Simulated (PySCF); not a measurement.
# C4H6F4N2Ti (SMILES CC#[N]->[Ti]([F])([F])([F])([F])<-[N]#CC): what the fields show

Input

```
{"job": {"kind": "uv", "xc": "CAM-B3LYP", "basis": "def2-SVPD", "ip": false, "nstates": 15}, "charge": 0, "multiplicity": 1}
Ti     0.106245    -0.014235     0.003538
N      0.088687    -0.006140     2.251806
C      0.027149     0.000141     3.400526
C     -0.048815     0.007973     4.845730
H      0.447763     0.906299     5.238988
H      0.450020    -0.884782     5.248727
H     -1.100790     0.008315     5.164712
N      0.050656    -0.011466    -2.244827
C     -0.016731    -0.000486    -3.393154
C     -0.100720     0.011347    -4.837928
H     -0.735715    -0.817563    -5.181281
H      0.904293    -0.103801    -5.268150
H     -0.531391     0.963116    -5.179832
F      1.844070    -0.012038     0.380671
F     -1.634688    -0.020213     0.376899
F      0.106481     1.725635    -0.370929
F      0.114937    -1.752672    -0.375248
```

Run with:

```sh
OMP_NUM_THREADS=2 python probes_run.py task.json out
```

Geometry: PBE0-D3(BJ)/def2-SVP.

Level of theory: CAM-B3LYP/def2-SVPD, SCF density, gas phase in PySCF 2.14.0.

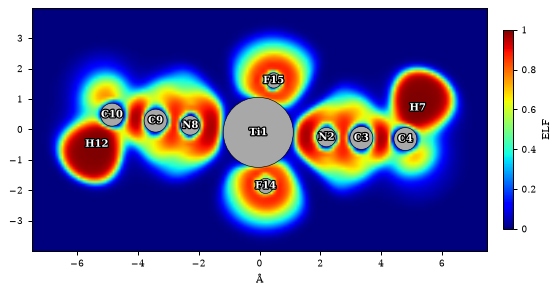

Figure 1. Electron localisation function on the plane of atoms N2, Ti1 and F15. Grey discs cover the atomic cores.

What does the map show?

Atoms in the plane: Ti, N, C, H and F. C–N (1.15 Å): the ELF peaks at about 0.85 between the atoms (a short, multiple covalent bond). C–C (1.45 Å): the ELF peaks at about 0.95 between the atoms, as expected for a covalent bond. Ti–F (1.78 Å): the ELF peaks at about 0.85 in the valence shell of F, 0.5 Å from its nucleus, and drops to about 0.20 between the two atoms. Ti–N (2.25 Å): the ELF peaks at about 0.95 in the valence shell of N, 0.6 Å from its nucleus, and is about 0.15 at the midpoint. C–H (1.10 Å): the ELF climbs to about 1 towards the hydrogen, as it does in any bond to H; a covalent bond by its length.

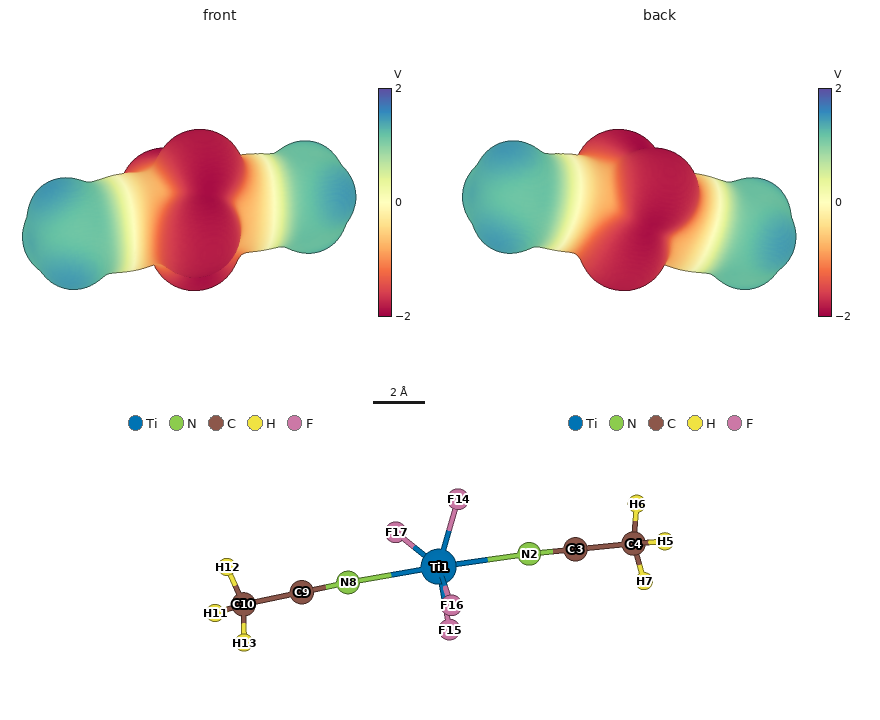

Figure 2. The electrostatic potential painted on the density surface at 0.001 e/bohr³, seen from the front and from behind; red is negative and blue positive. The bare structure is drawn below in the same view.

Which sites attract a positive test charge, and which a negative one?

A positive charge is drawn to the negative regions and a negative charge to the positive ones. The most negative region (about −1.9 V) lies over F14, F15, F16 and F17, the most positive (about +1.5 V) over the H atoms.

How polar is the molecule by this calculation?

Its dipole moment is 0.58 D.

The TDDFT CAM-B3LYP/def2-SVPD run behind this (17 atoms in its input) needed 79 s of wall time on 2 threads of Intel Xeon 6975P-C, with a peak memory of 2 GiB. The host was shared with other jobs.
